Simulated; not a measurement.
**A defect in a wire: GaP wire along [110], 2 atoms a period, H-terminated, vacancy of one edge or surface Ga**

What does the defect do to the conductance?

Method: DFT PBE, plane waves, PAW; relaxation of a wire's period, in the first sound run; inputs show where later runs differ.

## (1) The starting structure

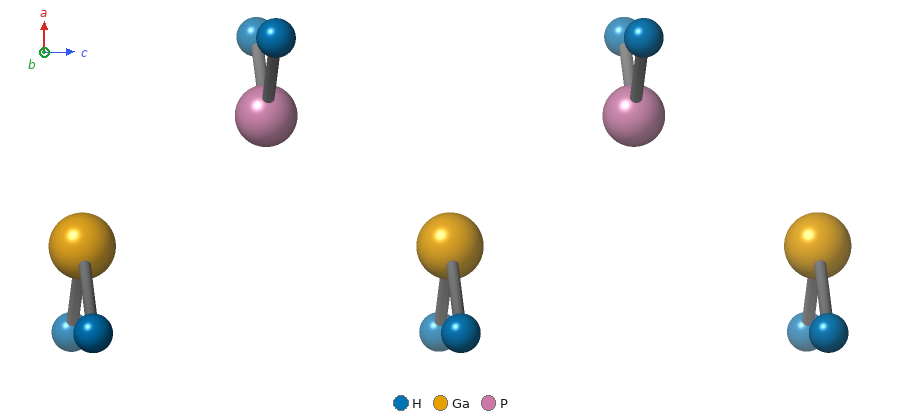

Start, viewed from the side, with the c axis across the page; hydrogen blue, gallium orange, phosphorus pink. 1×1×2 cells are drawn. Some periodic images of atoms are drawn too.

The cell holds 6 atoms: 4 H, 1 Ga and 1 P. Cell: a = 9.915 Å, b = 9.380 Å, c = 3.896 Å, α = 90.0°, β = 90.0°, γ = 90.0°. Vacuum lies along a and b. The structure's axis is c.

## (2) Relaxation of atoms and period

Band widths follow the bond lengths, so the wire is relaxed first. The atoms and the third cell vector are free; the box across stays fixed as vacuum. A Fermi-Dirac smearing is set since the result may be a metal. The pressure printed is a third of the stress's trace over the whole box, vacuum included; only the stress along the axis is relaxed.

input.yaml reads:

```yaml
crystal:
  lattice:
    - [9.915, 0.0, 0.0]
    - [0.0, 9.38, 0.0]
    - [0.0, 0.0, 3.8961583643]
  atoms:
    - { symbol: H, position: [0.342914776, 0.362473348, 0.0] }
    - { symbol: Ga, position: [0.434918147, 0.500006887, 0.0] }
    - { symbol: P, position: [0.57384906, 0.500006887, 0.5] }
    - { symbol: H, position: [0.657117933, 0.375530329, 0.5] }
    - { symbol: H, position: [0.657117933, 0.624483444, 0.5] }
    - { symbol: H, position: [0.342914776, 0.637540426, 0.0] }
kpoints:
  mp_grid: { grid: [1, 1, 21] }
scf:
  occupations: { method: fermi_dirac, width: 0.05 }
hamiltonian:
  xc: pbe
relax:
  cell: { fix: [a, b, alpha, beta, gamma] }
  max_steps: 60
```

Started as:

```bash
> dft run input.yaml --threads 4 --pin off --max-ram 16384MiB --backend cpu --events-out ev --progress --plain --runs-dir out
```

Numbers of over 12 decimals in the logs are rounded to 6 here.

Log:

```text
Engine: dft, aarch64-unknown-linux-gnu
Pseudopotentials: kind: paw
Pseudopotential: H, paw, valence charge 1, recommended cutoff 420 eV (normal), H.paw
Pseudopotential: Ga, paw, valence charge 13, recommended cutoff 420 eV (normal), Ga.paw
Pseudopotential: P, paw, valence charge 5, recommended cutoff 420 eV (normal), P.paw
Functional definition: PBE
  parameter kappa = 0.804
  parameter beta = 0.066725
  exchange = pbe_x(kappa = kappa, mu = beta*pi^2/3)
  correlation = pbe_c(beta = beta)
Crystal: 6 atoms, lattice volume = 362.353 Å³
Basis set: ecut = 420 eV, 7107 PW (Γ), exchange–correlation on 144×128×54 points (8 copies of the dense FFT grid, shifted against one another)
Bands: 17, of which v1, the nominal top of the filled ones, is band 11 counted from 1 (10 counted from 0)
Symmetry: 4 space group operations
Space group: Pmm2 (ITA 25), of the structure as read, at distance tolerance 7.1e-5 Å
k-points: 11 of 21
Non-local potential: H, projectors of the file, l = 0: 2, l = 1: 1
Non-local potential: Ga, projectors of the file, l = 0: 2, l = 1: 2, l = 2: 3, l = 3: 1
Non-local potential: P, projectors of the file, l = 0: 2, l = 1: 2, l = 2: 2
PAW form: soft (Blöchl's): semilocal exchange-correlation on the pseudo side does not see the compensation charge
PAW one-centre angular grid: H, 110 points (default); XC on 64 Gauss nodes
PAW one-centre angular grid: Ga, 590 points (default); XC on 64 Gauss nodes
PAW one-centre angular grid: P, 110 points (default); XC on 64 Gauss nodes
Initial density: superposition of atomic densities (neutral atoms: chi_scale 0, normalization atom), corrected by the library's trained network
Initial wavefunctions: pseudopotential atomic-orbital guess
Functional: x = pbe(κ = 0.804, μ = 0.219515), c = pbe(β = 0.066725)
SCF iter   1: F=—  HF=-4602.024666 eV  |F-HF|=—  |Δ(HF+E_count)|=         —  Δρ=2.18e-3  dr2=6.41e-2  ethr=1.77e-3  ⟨swp⟩=7.4  Hψ=1316  notcnv=0
preconditioner: auto → Resta (q_TF=auto, 1.710 Å⁻¹)  ε∞=1.4  [insulator: Δε(μ)=3.997 eV  Ē_g=13.673 eV  σ=0.050 eV  W_gap=1.00  n_scr=22 (ndim 8)  ℏωp=9.1 eV  f_vac=0.697  D(μ)=0.00/eV (n_scr^D=0)  ε∞_Penn≈1.4  vacuum switching on, ρ_ref=1.4e-2 e/Å³]
SCF iter   2: F=—  HF=-4602.010563 eV  |F-HF|=—  |Δ(HF+E_count)|=   1.41e-2  Δρ=9.12e-4  dr2=4.55e-3  ethr=2.92e-4  ⟨swp⟩=3.8  Hψ=462  notcnv=0  defer=12
SCF iter   3: F=—  HF=-4602.011559 eV  |F-HF|=—  |Δ(HF+E_count)|=   9.97e-4  Δρ=3.64e-4  dr2=7.63e-4  ethr=2.07e-5  ⟨swp⟩=2.0  Hψ=350  notcnv=0  defer=12
SCF iter   4: F=—  HF=-4602.012329 eV  |F-HF|=—  |Δ(HF+E_count)|=   7.69e-4  Δρ=1.89e-4  dr2=1.86e-4  ethr=3.47e-6  ⟨swp⟩=2.0  Hψ=334  notcnv=0  defer=12
SCF iter   5: F=—  HF=-4602.012500 eV  |F-HF|=—  |Δ(HF+E_count)|=   1.71e-4  Δρ=4.02e-5  dr2=7.96e-6  ethr=8.44e-7  ⟨swp⟩=2.0  Hψ=331  notcnv=0  defer=12
SCF iter   6: F=—  HF=-4602.012512 eV  |F-HF|=—  |Δ(HF+E_count)|=   1.27e-5  Δρ=9.37e-6  dr2=3.57e-7  ethr=3.62e-8  ⟨swp⟩=2.0  Hψ=241  notcnv=0  defer=12
SCF iter   7: F=-4602.012513 eV  HF=-4602.012513 eV  |F-HF|=2.62e-8  |Δ(HF+E_count)|=   3.27e-7  Δρ=2.35e-6  dr2=1.54e-8  ethr=4.55e-10  ⟨swp⟩=5.0  Hψ=643  notcnv=0
SCF 1 converged in 7 iterations: F = -4602.012513 eV  dr2 = 1.54e-8
  greatest PAW one-centre occupation: 0.994 electrons in one spin orbital (limit 2), on the Ga atom at site 1 (counted from 0), in its partial waves of l = 2
relax step   1: F+E_penalty+E_count = -4602.01251263 eV  Δ(F+E_penalty+E_count) = +0.000e0 eV  max|allowed force component| = 7.900e-1 eV/Å  Δτ_max = 0.0000 Å  P = -0.145 GPa  Ω = 362.353 Å³  fix = [a, b, alpha, beta, gamma]  reactions: a -0.156, b -0.424 GPa  (7 SCF iters, dr2 threshold 1.00e-7 eV, accepted)
Crystal: 6 atoms, lattice volume = 363.922 Å³
Basis set: ecut = 420 eV, 7147 PW (Γ), exchange–correlation on 144×128×54 points (8 copies of the dense FFT grid, shifted against one another)
Initial density: handed on by an earlier stage of this run
Initial wavefunctions: those handed on with the density
iter 1 solved again at ethr=6.55e-4 eV; its pass at ethr=3.10e-3 eV (dr2=1.44e-1 eV) is discarded
SCF iter   1: F=—  HF=-4602.170932 eV  |F-HF|=—  |Δ(HF+E_count)|=         —  Δρ=6.49e-3  dr2=1.47e-1  ethr=6.55e-4  ⟨swp⟩=1.3  Hψ=1323  notcnv=0
preconditioner: auto → Resta (q_TF=auto, 1.709 Å⁻¹)  ε∞=1.4  [insulator: Δε(μ)=4.142 eV  Ē_g=13.621 eV  σ=0.050 eV  W_gap=1.00  n_scr=22 (ndim 8)  ℏωp=9.1 eV  f_vac=0.701  D(μ)=0.00/eV (n_scr^D=0)  ε∞_Penn≈1.4  vacuum switching on, ρ_ref=1.3e-2 e/Å³]
SCF iter   2: F=—  HF=-4602.136848 eV  |F-HF|=—  |Δ(HF+E_count)|=   3.41e-2  Δρ=3.15e-3  dr2=1.77e-2  ethr=6.55e-4  ⟨swp⟩=3.7  Hψ=369  notcnv=0
SCF iter   3: F=—  HF=-4602.136440 eV  |F-HF|=—  |Δ(HF+E_count)|=   4.08e-4  Δρ=1.05e-3  dr2=2.14e-3  ethr=8.04e-5  ⟨swp⟩=3.4  Hψ=451  notcnv=0  defer=14
SCF iter   4: F=—  HF=-4602.136644 eV  |F-HF|=—  |Δ(HF+E_count)|=   2.04e-4  Δρ=2.49e-4  dr2=1.46e-4  ethr=9.74e-6  ⟨swp⟩=2.0  Hψ=293  notcnv=0  defer=14
SCF iter   5: F=—  HF=-4602.136609 eV  |F-HF|=—  |Δ(HF+E_count)|=   3.46e-5  Δρ=7.81e-5  dr2=1.64e-5  ethr=6.64e-7  ⟨swp⟩=2.0  Hψ=293  notcnv=0  defer=14
SCF iter   6: F=—  HF=-4602.136614 eV  |F-HF|=—  |Δ(HF+E_count)|=   4.57e-6  Δρ=1.50e-5  dr2=7.62e-7  ethr=7.47e-8  ⟨swp⟩=2.2  Hψ=293  notcnv=0  defer=14
SCF iter   7: F=-4602.136614 eV  HF=-4602.136614 eV  |F-HF|=7.05e-9  |Δ(HF+E_count)|=   4.36e-7  Δρ=1.83e-6  dr2=8.32e-9  ethr=2.73e-9  ⟨swp⟩=5.0  Hψ=572  notcnv=0
SCF 2 converged in 7 iterations: F = -4602.136614 eV  dr2 = 8.32e-9
relax step   2: F+E_penalty+E_count = -4602.13661420 eV  Δ(F+E_penalty+E_count) = -1.241e-1 eV  max|allowed force component| = 5.792e-1 eV/Å  Δτ_max = 0.1509 Å  P = -0.128 GPa  Ω = 363.922 Å³  energy of the carried Pulay correction = -2.471e-4 eV  fix = [a, b, alpha, beta, gamma]  reactions: a -0.210, b -0.472 GPa  (7 SCF iters, dr2 threshold 6.00e-7 eV, accepted)
Crystal: 6 atoms, lattice volume = 365.601 Å³
Basis set: ecut = 420 eV, 7171 PW (Γ), exchange–correlation on 144×128×54 points (8 copies of the dense FFT grid, shifted against one another)
iter 1 solved again at ethr=2.83e-5 eV; its pass at ethr=3.10e-3 eV (dr2=6.22e-3 eV) is discarded
SCF iter   1: F=—  HF=-4602.157568 eV  |F-HF|=—  |Δ(HF+E_count)|=         —  Δρ=1.55e-3  dr2=7.12e-3  ethr=2.83e-5  ⟨swp⟩=2.7  Hψ=1271  notcnv=0
preconditioner: auto → Resta (q_TF=auto, 1.708 Å⁻¹)  ε∞=1.4  [insulator: Δε(μ)=4.053 eV  Ē_g=13.761 eV  σ=0.050 eV  W_gap=1.00  n_scr=22 (ndim 8)  ℏωp=9.1 eV  f_vac=0.701  D(μ)=0.00/eV (n_scr^D=0)  ε∞_Penn≈1.4  vacuum switching on, ρ_ref=1.4e-2 e/Å³]
SCF iter   2: F=—  HF=-4602.155939 eV  |F-HF|=—  |Δ(HF+E_count)|=   1.63e-3  Δρ=7.30e-4  dr2=9.49e-4  ethr=2.83e-5  ⟨swp⟩=2.0  Hψ=275  notcnv=0
SCF iter   3: F=—  HF=-4602.155891 eV  |F-HF|=—  |Δ(HF+E_count)|=   4.80e-5  Δρ=1.94e-4  dr2=1.08e-4  ethr=4.32e-6  ⟨swp⟩=2.5  Hψ=311  notcnv=0
SCF iter   4: F=—  HF=-4602.155863 eV  |F-HF|=—  |Δ(HF+E_count)|=   2.79e-5  Δρ=5.65e-5  dr2=6.96e-6  ethr=4.90e-7  ⟨swp⟩=2.0  Hψ=308  notcnv=0
SCF iter   5: F=—  HF=-4602.155863 eV  |F-HF|=—  |Δ(HF+E_count)|=   4.85e-8  Δρ=1.76e-5  dr2=7.03e-7  ethr=3.16e-8  ⟨swp⟩=2.0  Hψ=312  notcnv=0
SCF iter   6: F=-4602.155863 eV  HF=-4602.155863 eV  |F-HF|=1.48e-8  |Δ(HF+E_count)|=   2.93e-7  Δρ=3.24e-6  dr2=3.49e-8  ethr=2.73e-9  ⟨swp⟩=5.0  Hψ=619  notcnv=0
SCF 3 converged in 6 iterations: F = -4602.155863 eV  dr2 = 3.49e-8
relax step   3: F+E_penalty+E_count = -4602.15586317 eV  Δ(F+E_penalty+E_count) = -1.925e-2 eV  max|allowed force component| = 8.604e-2 eV/Å  Δτ_max = 0.0390 Å  P = +0.054 GPa  Ω = 365.601 Å³  energy of the carried Pulay correction = -5.105e-4 eV  fix = [a, b, alpha, beta, gamma]  reactions: a +0.003, b -0.002 GPa  (6 SCF iters, dr2 threshold 6.00e-7 eV, accepted)
[...]
relax step   4: F+E_penalty+E_count = -4602.15694887 eV  Δ(F+E_penalty+E_count) = -1.086e-3 eV  max|allowed force component| = 1.668e-2 eV/Å  Δτ_max = 0.0035 Å  P = +0.033 GPa  Ω = 366.996 Å³  energy of the carried Pulay correction = -7.284e-4 eV  fix = [a, b, alpha, beta, gamma]  reactions: a -0.008, b +0.026 GPa  (4 SCF iters, dr2 threshold 4.63e-7 eV, accepted)
[...]
relax step   5: F+E_penalty+E_count = -4602.15713865 eV  Δ(F+E_penalty+E_count) = -1.898e-4 eV  max|allowed force component| = 7.609e-3 eV/Å  Δτ_max = 0.0065 Å  P = +0.008 GPa  Ω = 368.865 Å³  energy of the carried Pulay correction = -1.019e-3 eV  fix = [a, b, alpha, beta, gamma]  reactions: a -0.004, b +0.020 GPa  (6 SCF iters, dr2 threshold 1.74e-8 eV, accepted)
Initial wavefunctions: pseudopotential atomic-orbital guess (no wavefunctions were taken with the density)
iter 1 solved again at ethr=1.99e-6 eV; its pass at ethr=3.10e-3 eV (dr2=4.37e-4 eV) is discarded
SCF iter   1: F=—  HF=-4602.153386 eV  |F-HF|=—  |Δ(HF+E_count)|=         —  Δρ=1.34e-4  dr2=1.70e-6  ethr=1.99e-6  ⟨swp⟩=3.5  Hψ=1836  notcnv=0
eigensolver tolerance schedule: the retry pair's looser diagonalisation over-reported the residual by 256.32 of it (diagonalisation noise at 0.20 of the residual, at the tolerance the schedule requests for it); recorded, not acted on — ethr = c·dr2/N_el stays at c = 1.0e-1
preconditioner: auto → Resta (q_TF=auto, 1.705 Å⁻¹)  ε∞=1.4  [insulator: Δε(μ)=4.007 eV  Ē_g=13.711 eV  σ=0.050 eV  W_gap=1.00  n_scr=22 (ndim 8)  ℏωp=9.1 eV  f_vac=0.702  D(μ)=0.00/eV (n_scr^D=0)  ε∞_Penn≈1.4  vacuum switching on, ρ_ref=1.4e-2 e/Å³]
SCF iter   2: F=—  HF=-4602.156682 eV  |F-HF|=—  |Δ(HF+E_count)|=   3.30e-3  Δρ=6.74e-5  dr2=4.77e-7  ethr=7.72e-9  ⟨swp⟩=2.9  Hψ=381  notcnv=0
SCF iter   3: F=—  HF=-4602.158309 eV  |F-HF|=—  |Δ(HF+E_count)|=   1.63e-3  Δρ=7.43e-6  dr2=1.72e-7  ethr=2.17e-9  ⟨swp⟩=2.8  Hψ=378  notcnv=0
SCF iter   4: F=—  HF=-4602.158332 eV  |F-HF|=—  |Δ(HF+E_count)|=   2.24e-5  Δρ=2.06e-6  dr2=2.42e-8  ethr=7.83e-10  ⟨swp⟩=2.0  Hψ=308  notcnv=0
SCF iter   5: F=—  HF=-4602.158333 eV  |F-HF|=—  |Δ(HF+E_count)|=   1.72e-6  Δρ=9.80e-7  dr2=1.35e-9  ethr=1.10e-10  ⟨swp⟩=2.0  Hψ=242  notcnv=0
SCF iter   6: F=—  HF=-4602.158334 eV  |F-HF|=—  |Δ(HF+E_count)|=   9.35e-7  Δρ=1.87e-7  dr2=1.76e-10  ethr=6.13e-12  ⟨swp⟩=2.7  Hψ=316  notcnv=0
SCF iter   7: F=-4602.158334 eV  HF=-4602.158334 eV  |F-HF|=2.01e-10  |Δ(HF+E_count)|=   4.49e-9  Δρ=5.26e-8  dr2=1.12e-11  ethr=1.00e-12  ⟨swp⟩=5.5  Hψ=632  notcnv=0
SCF 6 converged in 7 iterations: F = -4602.158334 eV  dr2 = 1.12e-11
relax step   6: F+E_penalty+E_count = -4602.15833420 eV  Δ(F+E_penalty+E_count) = -1.196e-3 eV  max|allowed force component| = 7.430e-3 eV/Å  Δτ_max = 0.0000 Å  P = +0.011 GPa  Ω = 368.865 Å³  fix = [a, b, alpha, beta, gamma]  reactions: a -0.002, b +0.020 GPa  stress off target by 1.58e-2 GPa on what of the cell is left free  SCF on the basis re-selected at this cell (its energy is not comparable with the rows above)  (7 SCF iters)
basis re-selected at this cell: Δ(F+E_penalty+E_count) = -1.196e-3 eV, ΔP = +0.003 GPa vs the last step (what re-selecting the basis moved, of the pressure what is left beyond the Pulay correction that the steps carried, after the strain that the cell walked since its last selection, with what the two solves' SCF thresholds leave and, on support functions, any second-order correction that the steps lacked; it is no m [...]
SCF converged after 7 iterations
Free energy (F): -4602.158334 eV
Harris-Foulkes:  -4602.158334 eV  (|F-HF|=2.01e-10)
Internal energy: -4602.158334 eV  (E = F + TS)
E sigma→0 (E₀):  -4602.158334 eV
Fermi energy:    -2.671062 eV
--- Per-component energies (eV) ---
  E_band       = -274.279747
  E_kinetic    = 237.909444
  E_local      = -4905.157821  (includes V_loc(G=0)·N_el)
  E_nonlocal   = 463.910103
  E_hartree    = 2255.723038
  E_xc         = -165.049412
  E_vxc        = -162.929355  (∫ρ·V_xc dr)
  E_paw        = -2559.241151  (= ΣΔE_a)
  E_vpaw       = -419.453241  (= ΣTr[D̂ρ^β])
  E_aug_tail   = -0.004915  (compensation charges beyond the density's cutoff)
  E_ewald      = 69.752379
  E_smearing   = -0.000000  (= −TS)
  E_closure    = -0.000000  (closes the sum)
  Σ components = -4602.158334   (vs F -4602.158334, Δ=0.00e0)
--- Forces (eV/Å), atoms counted from 1 ---
  atom   1  H     -0.00535594    -0.00248725     0.00000000
  atom   2  Ga     0.00266886    -0.00000000    -0.00000000
  atom   3  P     -0.00681806    -0.00000000     0.00000000
  atom   4  H      0.00742965    -0.00490763    -0.00000000
  atom   5  H      0.00742965     0.00490763    -0.00000000
  atom   6  H     -0.00535594     0.00248725     0.00000000
  max |Σ_I F_I| component: 1.78e-6 eV/Å
--- Stress (GPa, compression-positive) ---
       -0.001944       0.000000      -0.000000
        0.000000       0.020209       0.000000
       -0.000000       0.000000       0.015763
  P = ⅓ Tr σ = 0.0113 GPa (0.113 kbar)
--- Relaxed structure (5 steps of the walk, 5 accepted, 1 SCFs on fresh bases) ---
  F+E_penalty+E_count = -4602.15833420 eV   max|allowed force component| = 7.430e-3 eV/Å   (the final SCF, on the basis selected at the relaxed cell)
  cell:  # Å, volume = 368.8645 Å³
    - [9.915, 0, 0]
    - [0, 9.38, 0]
    - [0, 0, 3.966170]
  atoms:
    - { symbol: H, position: [0.352264, 0.353035, -1.3207143919189912e-18] }
    - { symbol: Ga, position: [0.425829, 0.500000, 1.2839676329333473e-18] }
    - { symbol: P, position: [0.564082, 0.500000, 0.500000] }
    - { symbol: H, position: [0.657197, 0.385147, 0.500000] }
    - { symbol: H, position: [0.657197, 0.614853, 0.500000] }
    - { symbol: H, position: [0.352264, 0.646965, -1.3207143919189848e-18] }
```

The job ended after 11 s (4 threads of Arm Neoverse V1, shared host; peak memory 0.56 GiB; 41 s of CPU time).

The steps of the relaxation:

```
step  energy less that of the first step (eV)  largest force component (eV/Å)  pressure (GPa)  volume (Å³)
   1                                   0.0000                          0.7900           -0.15       362.35
   2                                  -0.1241                          0.5792           -0.13       363.92
   3                                  -0.1434                          0.0860            0.05       365.60
   4                                  -0.1444                          0.0167            0.03       367.00
   5                                  -0.1446                          0.0076            0.01       368.86
  6*                                  -0.1458                          0.0074            0.01       368.86
```

Relaxation steps marked * repeat the geometry before them on a plane-wave basis chosen anew for their cell, so energy and pressure can jump there.

Forces are held to the 4 operations that the run works with; a distortion that breaks them can't arise in this run.

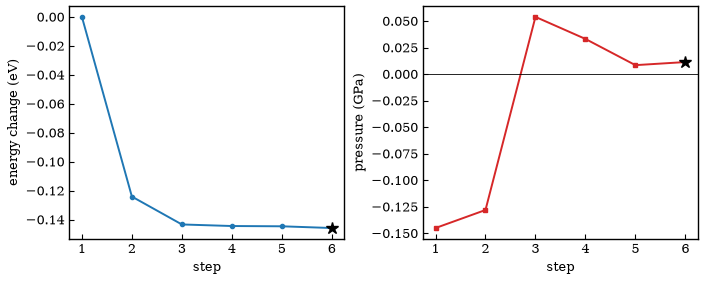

Energy and pressure along the relaxation. Stars mark steps on a basis chosen anew.

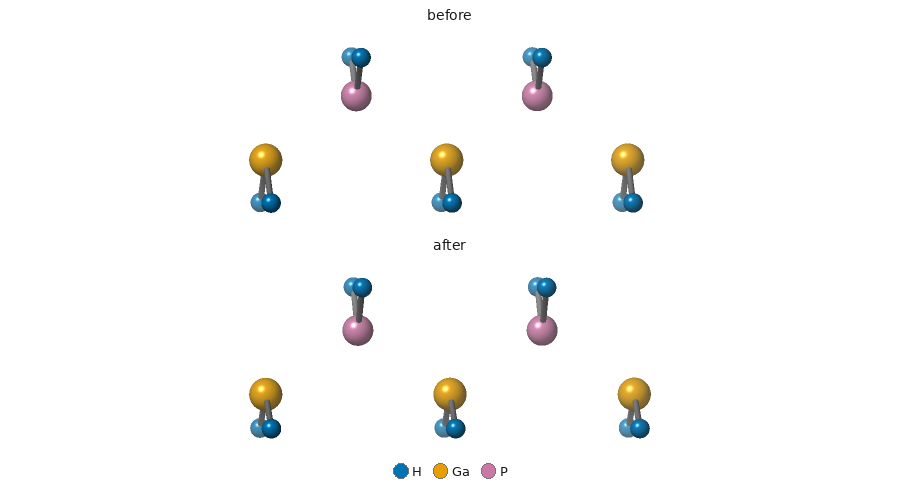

Before and after, at one scale.

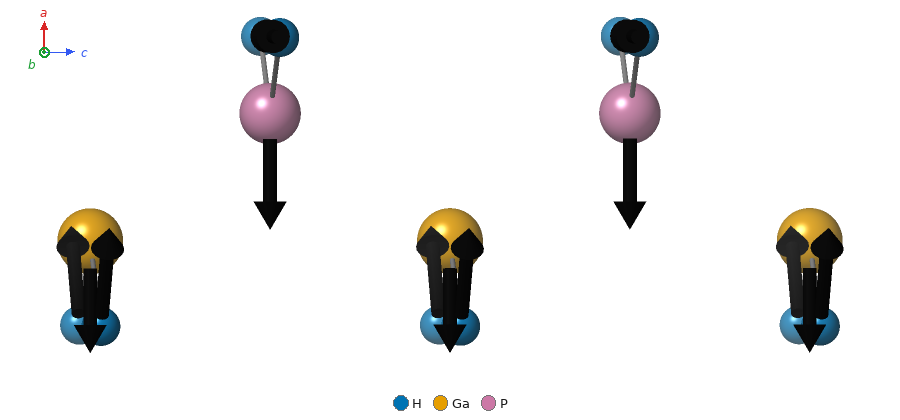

Displacements in the relaxation, exaggerated, measured against the changing cell; the longest in the cell stands for 0.13 Å. 1×1×2 cells are drawn. Some periodic images of atoms are drawn too.

```
cell as run  before  after  change
      c (Å)   3.896  3.966  +1.8 %
```

The atoms that moved most (Å, along periodic axes as changes of fractional coordinates times the final cell, across vacuum about the mean position):

```
atom      dx      dy     dz  length
  H1   0.093  -0.088  0.000   0.128
  H6   0.093   0.088  0.000   0.128
  P3  -0.097   0.000  0.000   0.097
  H4   0.001   0.090  0.000   0.090
  H5   0.001  -0.090  0.000   0.090
 Ga2  -0.090   0.000  0.000   0.090
```

Final coordinates:

```xyz
6
Lattice="9.9150 0.0000 0.0000 0.0000 9.3800 0.0000 0.0000 0.0000 3.9662" Properties=species:S:1:pos:R:3
H     3.4927    3.3115    0.0000
Ga    4.2221    4.6900    0.0000
P     5.5929    4.6900    1.9831
H     6.5161    3.6127    1.9831
H     6.5161    5.7673    1.9831
H     3.4927    6.0685    0.0000
```

Numbers from this step:

```
cell length along the wire : 3.966 Å
```

The cell's length comes to 3.966 Å with spin left out.

(Part 1 of 4 ends here.)

[Logs are printed without paths, hosts, clocks, repeated set-up lines and the standing remarks that a program may print on its own settings, such as how far it seeks lower states.]

[Hosts, paths, dates, database ids (printed as entryN), source tags and the programs' standing remarks are cut or masked in the printed files.]
